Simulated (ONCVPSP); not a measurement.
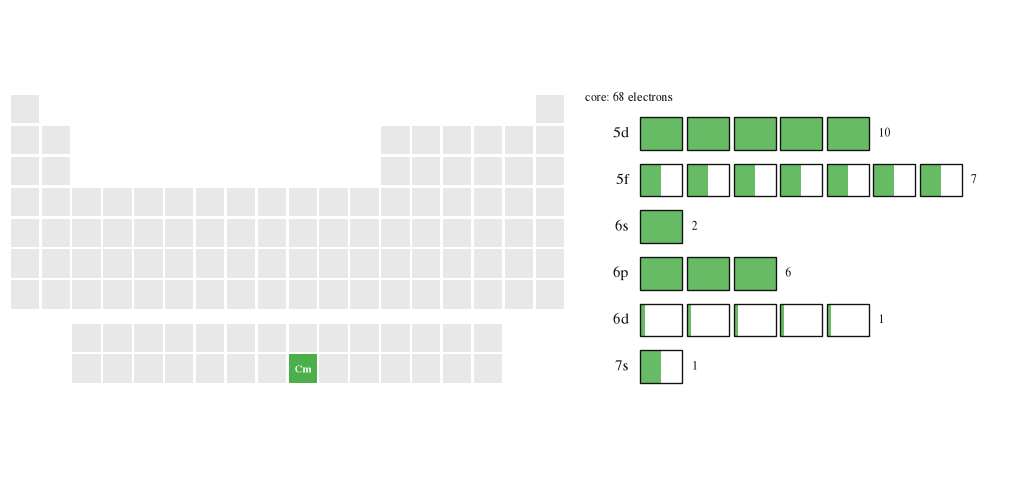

*Left, the place of curium in the periodic table; right, the valence shells of the reference configuration: a box for each of the 2l + 1 orbitals, shaded by the share of the shell that is filled, with the electron count at the right.*

## Run report: Cm, pseudopotential generation (part 1 of 2)

System: curium (Cm, Z = 96), core [Xe] 4f14, reference valence 5d10 5f7 6s2 6p6 6d1 7s1 (an ion of charge +1), valence charge 28.
Method: ONCV potential, PBEsol, fully relativistic, made with ONCVPSP 4.0.1.

### Input
```
# ATOM AND REFERENCE CONFIGURATION
# atsym  z   nc   nv     iexc    psfile
  Cm 96.00   12    6  -116133      upf
#
#   n    l    f
    1    0    2.00
    2    0    2.00
    2    1    6.00
    3    0    2.00
    3    1    6.00
    3    2   10.00
    4    0    2.00
    4    1    6.00
    4    2   10.00
    4    3   14.00
    5    0    2.00
    5    1    6.00
    5    2   10.00
    5    3    7.00
    6    0    2.00
    6    1    6.00
    6    2    1.00
    7    0    1.00
#
# PSEUDOPOTENTIAL AND OPTIMIZATION
# lmax
    3
#
#   l,   rc,      ep,       ncon, nbas, qcut
    0    2.50    0.00    4    8    4.80
    1    2.80    0.00    4    8    5.60
    2    1.35    0.00    5    9   11.60
    3    1.20    0.00    4    8    9.40
#
# LOCAL POTENTIAL
# lloc, lpopt,  rc(5),   dvloc0
    4    5    1.15    0.00
#
# VANDERBILT-KLEINMAN-BYLANDER PROJECTORs
# l, nproj, debl
    0    3    2.90
    1    2    0.90
    2    2    3.80
    3    3    2.50
#
# MODEL CORE CHARGE
# icmod, fcfact, rcfact
    2    0.75    0.65
#
# LOG DERIVATIVE ANALYSIS
# epsh1, epsh2, depsh
   -6.00    5.00    0.04
#
# OUTPUT GRID
# rlmax, drl
    6.00    0.01
#
# TEST CONFIGURATIONS
# ncnf
    4
# nvcnf
#   n    l    f
    6
    5    2   10.00
    5    3    7.00
    6    0    2.00
    6    1    6.00
    6    2    1.00
    7    0    2.00
#
    6
    5    2   10.00
    5    3    7.00
    6    0    2.00
    6    1    6.00
    6    2    1.00
    7    0    0.00
#
    6
    5    2   10.00
    5    3    7.00
    6    0    2.00
    6    1    6.00
    6    2    0.00
    7    0    0.00
#
    6
    5    2   10.00
    5    3    8.00
    6    0    2.00
    6    1    6.00
    6    2    0.00
    7    0    2.00
#
```

Hardware: 1 CPU thread, shared host.

Run as:
```bash
oncvpspr.x < Cm.dat > Cm.out
```

### Log (extracts)
```
ONCVPSP  (Optimized Norm-Conservinng Vanderbilt PSeudopotential)
relativistic version 4.0.1

#   n    l    f        energy (Ha)
    1    0    2.00    -4.7262840D+03
    2    0    2.00    -8.9747231D+02
    2    1    6.00    -6.9200375D+02    -8.6627564D+02
    3    0    2.00    -2.2988248D+02
    3    1    6.00    -1.7515442D+02    -2.1576208D+02
    3    2   10.00    -1.4526780D+02    -1.5329360D+02
    4    0    2.00    -6.0278012D+01
    4    1    6.00    -4.3032663D+01    -5.3850950D+01
    4    2   10.00    -3.0998312D+01    -3.2955901D+01
    4    3   14.00    -1.7197384D+01    -1.7725991D+01
    5    0    2.00    -1.3919878D+01
    5    1    6.00    -8.6450488D+00    -1.1345834D+01
    5    2   10.00    -4.4969569D+00    -4.8998393D+00
    5    3    7.00    -4.5747899D-01    -5.0889631D-01
    6    0    2.00    -2.2863788D+00
    6    1    6.00    -1.0874588D+00    -1.5257204D+00
    6    2    1.00    -2.7942627D-01    -3.0525114D-01
    7    0    1.00    -3.6457494D-01

Reference configufation results
  iterations    30
  all-electron total energy (Ha)   -3.13586036D+04

Begin loop to  construct optimized pseudo wave functions
and semi-local pseudopoentials for all angular momenta

   Wellstate for l =  0  n =  9 kap= -1
     eigenvalue =   2.5354
     asymptotic potential =   3.0354
     half-point radius =  3.9984

Calculating optimized projector #   1

 for l=   0

    Fraction of norm inside rc  0.986539
    Optimizing pswf for qcut=   4.80 a_B^-1,  ecut=  11.53 Ha
    Residual kinetic energy error=  3.14D-06 Ha

    Energy error per electron        Cutoff
         Ha          eV             Ha
         0.01000     0.27211        2.87
         0.00100     0.02721        7.08
         0.00010     0.00272        9.12
         0.00001     0.00027       11.08

Calculating optimized projector #   2

 for l=   0

    Fraction of norm inside rc  0.166025
    Optimizing pswf for qcut=   4.80 a_B^-1,  ecut=  11.53 Ha
    Residual kinetic energy error=  1.72D-05 Ha

    Energy error per electron        Cutoff
         Ha          eV             Ha
         0.01000     0.27211        2.79
         0.00100     0.02721        7.82
         0.00010     0.00272       10.05
         0.00001     0.00027       13.61

Calculating optimized projector #   3

 for l=   0

    Fraction of norm inside rc  0.130249
    Optimizing pswf for qcut=   4.80 a_B^-1,  ecut=  11.53 Ha
    Residual kinetic energy error=  4.52D-04 Ha

    Energy error per electron        Cutoff
         Ha          eV             Ha
         0.01000     0.27211        8.40
         0.00100     0.02721       10.74
         0.00010     0.00272       22.48
         0.00001     0.00027       43.90

WARNING wellstate: negative energy specified for n= 7 l=  1
WARNING scattering state with energy  0.25000000
WARNING will be used for the first projector

   Wellstate for l =  1  n =  8 kap= -2
     eigenvalue =   0.2500
     asymptotic potential =   0.7500
     half-point radius =  7.6213

Calculating optimized projector #   1

 for l=   1

    Fraction of norm inside rc  0.944637
    Optimizing pswf for qcut=   5.60 a_B^-1,  ecut=  15.69 Ha
    Residual kinetic energy error=  1.36D-08 Ha

    Energy error per electron        Cutoff
         Ha          eV             Ha
         0.01000     0.27211        3.91
         0.00100     0.02721        5.23
         0.00010     0.00272        8.82
         0.00001     0.00027       11.38

Calculating optimized projector #   2

 for l=   1

    Fraction of norm inside rc  0.102330
    Optimizing pswf for qcut=   5.60 a_B^-1,  ecut=  15.69 Ha
    Residual kinetic energy error=  1.13D-07 Ha

    Energy error per electron        Cutoff
         Ha          eV             Ha
         0.01000     0.27211        3.41
         0.00100     0.02721        5.11
         0.00010     0.00272       10.21
         0.00001     0.00027       12.52

   Wellstate for l =  1  n =  8 kap=  1
     eigenvalue =  -0.6257

Calculating optimized projector #   1

 for l=   1

    Fraction of norm inside rc  0.983351
    Optimizing pswf for qcut=   5.60 a_B^-1,  ecut=  15.69 Ha
    Residual kinetic energy error=  3.34D-09 Ha

    Energy error per electron        Cutoff
         Ha          eV             Ha
         0.01000     0.27211        6.05
         0.00100     0.02721        8.00
         0.00010     0.00272        9.69
         0.00001     0.00027       11.18

Calculating optimized projector #   2

 for l=   1

    Fraction of norm inside rc  0.139834
    Optimizing pswf for qcut=   5.60 a_B^-1,  ecut=  15.69 Ha
    Residual kinetic energy error=  8.87D-08 Ha

    Energy error per electron        Cutoff
         Ha          eV             Ha
         0.01000     0.27211        4.65
         0.00100     0.02721        6.39
         0.00010     0.00272        7.73
         0.00001     0.00027        9.67

Calculating optimized projector #   1

 for l=   2

    Fraction of norm inside rc  0.955671
    Optimizing pswf for qcut=  11.59 a_B^-1,  ecut=  67.16 Ha
    Residual kinetic energy error=  9.93D-07 Ha

    Energy error per electron        Cutoff
         Ha          eV             Ha
         0.01000     0.27211       42.01
         0.00100     0.02721       50.24
         0.00010     0.00272       56.89
         0.00001     0.00027       62.25

Calculating optimized projector #   2

 for l=   2

    Fraction of norm inside rc  0.044589
    Optimizing pswf for qcut=  11.59 a_B^-1,  ecut=  67.16 Ha
    Residual kinetic energy error=  2.01D-07 Ha

    Energy error per electron        Cutoff
         Ha          eV             Ha
         0.01000     0.27211       32.95
         0.00100     0.02721       43.28
         0.00010     0.00272       51.60
         0.00001     0.00027       58.35

Calculating optimized projector #   1

 for l=   2

    Fraction of norm inside rc  0.965591
    Optimizing pswf for qcut=  11.59 a_B^-1,  ecut=  67.16 Ha
    Residual kinetic energy error=  3.35D-06 Ha

    Energy error per electron        Cutoff
         Ha          eV             Ha
         0.01000     0.27211       44.15
         0.00100     0.02721       52.41
         0.00010     0.00272       59.09
         0.00001     0.00027       64.47

Calculating optimized projector #   2

 for l=   2

    Fraction of norm inside rc  0.055432
    Optimizing pswf for qcut=  11.59 a_B^-1,  ecut=  67.16 Ha
    Residual kinetic energy error=  1.02D-06 Ha

    Energy error per electron        Cutoff
         Ha          eV             Ha
         0.01000     0.27211       35.76
         0.00100     0.02721       46.21
         0.00010     0.00272       54.85
         0.00001     0.00027       61.49

   Wellstate for l =  3  n =  7 kap= -4
     eigenvalue =   2.0425
     asymptotic potential =   2.5425
     half-point radius =  3.5467

   Wellstate for l =  3  n =  8 kap= -4
     eigenvalue =   4.5425
     asymptotic potential =   5.0425
     half-point radius =  3.2003

Calculating optimized projector #   1

 for l=   3

    Fraction of norm inside rc  0.558319
    Optimizing pswf for qcut=   9.41 a_B^-1,  ecut=  44.26 Ha
    Residual kinetic energy error=  1.17D-02 Ha

    Energy error per electron        Cutoff
         Ha          eV             Ha
         0.01000     0.27211       45.15
         0.00100     0.02721      159.78
         0.00010     0.00272      190.20
         0.00001     0.00027      250.62

Calculating optimized projector #   2

 for l=   3

    Fraction of norm inside rc  0.056330
    Optimizing pswf for qcut=   9.41 a_B^-1,  ecut=  44.26 Ha
    Residual kinetic energy error=  4.69D-03 Ha

    Energy error per electron        Cutoff
         Ha          eV             Ha
         0.01000     0.27211       41.03
         0.00100     0.02721       52.10
         0.00010     0.00272      113.04
         0.00001     0.00027      181.92

Calculating optimized projector #   3

 for l=   3

    Fraction of norm inside rc  0.041237
    Optimizing pswf for qcut=   9.41 a_B^-1,  ecut=  44.26 Ha
    Residual kinetic energy error=  1.12D-02 Ha

    Energy error per electron        Cutoff
         Ha          eV             Ha
         0.01000     0.27211       44.79
         0.00100     0.02721       55.85
         0.00010     0.00272      140.18
         0.00001     0.00027      260.32

   Wellstate for l =  3  n =  7 kap=  3
     eigenvalue =   1.9911

   Wellstate for l =  3  n =  8 kap=  3
     eigenvalue =   4.5334

Calculating optimized projector #   1

 for l=   3

    Fraction of norm inside rc  0.583896
    Optimizing pswf for qcut=   9.41 a_B^-1,  ecut=  44.26 Ha
    Residual kinetic energy error=  1.37D-02 Ha

    Energy error per electron        Cutoff
         Ha          eV             Ha
         0.01000     0.27211       46.50
         0.00100     0.02721      163.75
         0.00010     0.00272      192.12
         0.00001     0.00027      255.21

Calculating optimized projector #   2

 for l=   3

    Fraction of norm inside rc  0.055136
    Optimizing pswf for qcut=   9.41 a_B^-1,  ecut=  44.26 Ha
    Residual kinetic energy error=  5.27D-03 Ha

    Energy error per electron        Cutoff
         Ha          eV             Ha
         0.01000     0.27211       41.49
         0.00100     0.02721       53.13
         0.00010     0.00272      115.41
         0.00001     0.00027      183.50

Calculating optimized projector #   3

 for l=   3

    Fraction of norm inside rc  0.041387
    Optimizing pswf for qcut=   9.41 a_B^-1,  ecut=  44.26 Ha
    Residual kinetic energy error=  1.26D-02 Ha

    Energy error per electron        Cutoff
         Ha          eV             Ha
         0.01000     0.27211       45.23
         0.00100     0.02721       57.23
         0.00010     0.00272      165.48
         0.00001     0.00027      266.46

Construct Vanderbilt / Kleinmman-Bylander projectors

B matrix Hermiticity error, ll=  0  kap= -1
   1   2    2.3701D-04
   1   3    6.4069D-04
   2   3   -1.7205D-04

  Orthonormal projector coefficients  1.7940E+01  3.5850E+00  4.9997E-01

B matrix Hermiticity error, ll=  1  kap= -2
   1   2   -1.0211D-04

  Orthonormal projector coefficients  9.9168E+00  6.9105E-01

B matrix Hermiticity error, ll=  1  kap=  1
   1   2   -1.5471D-04

  Orthonormal projector coefficients  1.0337E+01  8.0682E-01

B matrix Hermiticity error, ll=  2  kap= -3
   1   2    8.7119D-04

  Orthonormal projector coefficients  2.6840E+00 -6.8989E-01

B matrix Hermiticity error, ll=  2  kap=  2
   1   2    1.0368D-03

  Orthonormal projector coefficients  2.5257E+00 -1.2540E+00

B matrix Hermiticity error, ll=  3  kap= -4
   1   2   -4.4370D-04
   1   3    8.1026D-04
   2   3    1.7660D-04

  Orthonormal projector coefficients -1.7489E+02 -5.2101E+00 -3.3667E+00

B matrix Hermiticity error, ll=  3  kap=  3
   1   2   -4.6317D-04
   1   3    8.3983D-04
   2   3    1.7743D-04

  Orthonormal projector coefficients -1.6353E+02 -5.5361E+00 -3.5339E+00

 Orthonormal scalar projector coefficients, l =  1
  9.9941E+00  7.4276E-01  4.9524E-02  1.1988E-04

 Orthonormal spin-orbit projector coefficients, l =  1
 -1.3418E+00  8.6112E-01  1.2473E-01 -1.2231E-03

 Orthonormal scalar projector coefficients, l =  2
  2.5750E+00 -8.9306E-01  2.3716E-02 -4.7036E-04

 Orthonormal spin-orbit projector coefficients, l =  2
  4.3312E-01 -2.1653E-01  7.3989E-02 -1.6430E-03

 Orthonormal scalar projector coefficients, l =  3
 -1.6997E+02 -5.3599E+00 -3.4386E+00 -4.2164E-02 -3.6722E-04 -6.5356E-05

 Orthonormal spin-orbit projector coefficients, l =  3
 -3.9845E+00  7.7998E-01  8.0017E-02  3.2314E-02 -1.0747E-02 -1.3595E-03

Model core correction analysis
  based on d2Exc/dn_idn_j

d2excae - all-electron derivatives

   -2.014452D-02   -1.222781D-02   -6.860843D-03   -3.781154D-03
   -8.967569D-04   -6.747287D-04
   -1.222784D-02   -1.194205D-02   -1.150946D-02   -8.808584D-03
   -3.616602D-03   -1.972237D-03
   -6.860818D-03   -1.150941D-02   -1.610537D-02   -1.290521D-02
   -4.046834D-03   -1.343253D-03
   -3.781149D-03   -8.808535D-03   -1.290521D-02   -1.376279D-02
   -7.774076D-03   -3.302790D-03
   -8.967588D-04   -3.616477D-03   -4.046798D-03   -7.773863D-03
   -1.554272D-02   -1.738669D-02
   -6.747297D-04   -1.971844D-03   -1.343124D-03   -3.301922D-03
   -1.738327D-02   -2.636504D-02

d2excps - pseudofunction derivatives with no core correction

   -3.707255D-02   -2.009356D-02   -1.793112D-02   -8.149521D-03
   -1.756468D-03   -1.706011D-03
   -2.009373D-02   -1.858334D-02   -1.723850D-02   -1.395103D-02
   -5.140088D-03   -2.649611D-03
   -1.793122D-02   -1.723846D-02   -1.925195D-02   -1.540263D-02
   -5.368598D-03   -1.752398D-03
   -8.149581D-03   -1.395090D-02   -1.540252D-02   -1.780029D-02
   -1.045304D-02   -4.283152D-03
   -1.756497D-03   -5.139719D-03   -5.368420D-03   -1.045242D-02
   -2.072807D-02   -2.221115D-02
   -1.706037D-03   -2.648615D-03   -1.751709D-03   -4.280859D-03
   -2.220375D-02   -3.303214D-02

rms 2nd derivative error    5.380003E-03

amplitude prefactor, scale prefactor
    6.6632    1.3285

d2excps - pseudofunction derivatives with core correction

   -2.482504D-02   -1.590700D-02   -1.318476D-02   -6.944357D-03
   -1.110193D-03   -1.160216D-03
   -1.590701D-02   -1.685306D-02   -1.582252D-02   -1.350815D-02
   -4.961723D-03   -2.488482D-03
   -1.318477D-02   -1.582249D-02   -1.642317D-02   -1.495937D-02
   -5.105051D-03   -1.415910D-03
   -6.944363D-03   -1.350802D-02   -1.495926D-02   -1.769996D-02
   -1.040170D-02   -4.229724D-03
   -1.110194D-03   -4.961355D-03   -5.104866D-03   -1.040108D-02
   -2.068987D-02   -2.217989D-02
   -1.160220D-03   -2.487484D-03   -1.415453D-03   -4.227431D-03
   -2.217249D-02   -3.299234D-02

rms 2nd derivative error    3.404745E-03

Pseudoatom total energy -322.219490

Diagnostic tests using Vanderbilt-Kleinman-Bylander pseudopotentials
  relativistic with J = L +/- 1/2 projectors

   l  kap   rcore       rmatch      e in        delta e    norm test   slope test

   0  -1   2.5031254   2.5791257  -2.2863788   0.0000020   1.0001550   1.0001405
   0  -1   2.5031254   2.5791257  -0.3645749   0.0000008   1.0000288   1.0000226
   0  -1   2.5031254   2.5791257   2.5354251   0.0000078   1.0002925   1.0002925

   1  -2   2.8044276   2.8895761  -1.0874588   0.0000008   1.0001407   1.0001417
   1   1   2.8044276   2.8895761  -1.5257204   0.0000000   1.0001025   1.0000942
   1  -2   2.8044276   2.8895761   0.2500000   0.0000061   1.0001099   1.0001099
   1   1   2.8044276   2.8895761   0.1982536   0.0000069   0.9999011   0.9999011

   2  -3   1.3517320   1.3927735  -4.4969569   0.0000302   1.0003944   1.0004251
   2   2   1.3517320   1.3927735  -4.8998393   0.0001103   1.0003754   1.0003839
   2  -3   1.3517320   1.3927735  -0.2794263   0.0000156   1.0001075   1.0000809
   2   2   1.3517320   1.3927735  -0.3052511   0.0000587   1.0002122   1.0001689

   3  -4   1.2065045   1.2431366  -0.4574790   0.0000055   1.0002355   1.0003057
   3   3   1.2065045   1.2431366  -0.5088963   0.0001196   1.0002737   1.0001378
   3  -4   1.2065045   1.2431366   2.0425210  -0.0000170   1.0006461   1.0006461
   3   3   1.2065045   1.2431366   2.0334350  -0.0000147   1.0006580   1.0006580
   3  -4   1.2065045   1.2431366   4.5425210   0.0001090   1.0007805   1.0007805
   3   3   1.2065045   1.2431366   4.5332274   0.0001535   1.0007728   1.0007728

Diagnostic tests using Vanderbilt-Kleinman-Bylander pseudopotentials
  relativistic with scalar and spin-orbit non-local projectors

   l  kap   rcore       rmatch      e in        delta e    norm test   slope test

   0  -1   2.5031254   2.5791257  -2.2863788   0.0000020   1.0001550   1.0001405
   0  -1   2.5031254   2.5791257  -0.3645749   0.0000008   1.0000288   1.0000226
   0  -1   2.5031254   2.5791257   2.5354251   0.0000078   1.0002925   1.0002925

   1  -2   2.8044276   2.8895761  -1.0874588   0.0000063   1.0001329   1.0001384
   1   1   2.8044276   2.8895761  -1.5257204  -0.0000098   1.0001185   1.0001055
   1  -2   2.8044276   2.8895761   0.2500000   0.0000105   1.0001129   1.0001129
   1   1   2.8044276   2.8895761   0.1982536   0.0000063   0.9999009   0.9999009

   2  -3   1.3517320   1.3927735  -4.4969569   0.0000731   1.0004039   1.0004414
   2   2   1.3517320   1.3927735  -4.8998393   0.0001482   1.0003864   1.0004002
   2  -3   1.3517320   1.3927735  -0.2794263   0.0000166   1.0001130   1.0000800
   2   2   1.3517320   1.3927735  -0.3052511   0.0000607   1.0002211   1.0001662

   3  -4   1.2065045   1.2431366  -0.4574790   0.0002467   1.0002844   1.0007701
   3   3   1.2065045   1.2431366  -0.5088963   0.0000392   1.0002635   1.0000074
   3  -4   1.2065045   1.2431366   2.0425210   0.0002281   1.0006589   1.0006588
   3   3   1.2065045   1.2431366   2.0334350   0.0000191   1.0005938   1.0005938
   3  -4   1.2065045   1.2431366   4.5425210   0.0005306   1.0006983   1.0006983
   3   3   1.2065045   1.2431366   4.5332274   0.0006140   1.0006808   1.0006808

Ghost test for J = L + 1/2

 Testing for bound ghosts
   n   l    E NL Schr. Eq   E Basis Diag.   E Cutoff

       0                       -3.045381     56.23  WARNING - GHOST(-)
   1   0       -2.286377       -2.286376     56.23
   2   0       -0.364574       -0.360237     56.23
```

(Continued in part 2.) Outcome of the run: generated, with a ghost state.

Cost: the ONCVPSP run behind this took 14 s of wall time on one thread (processor not recorded).
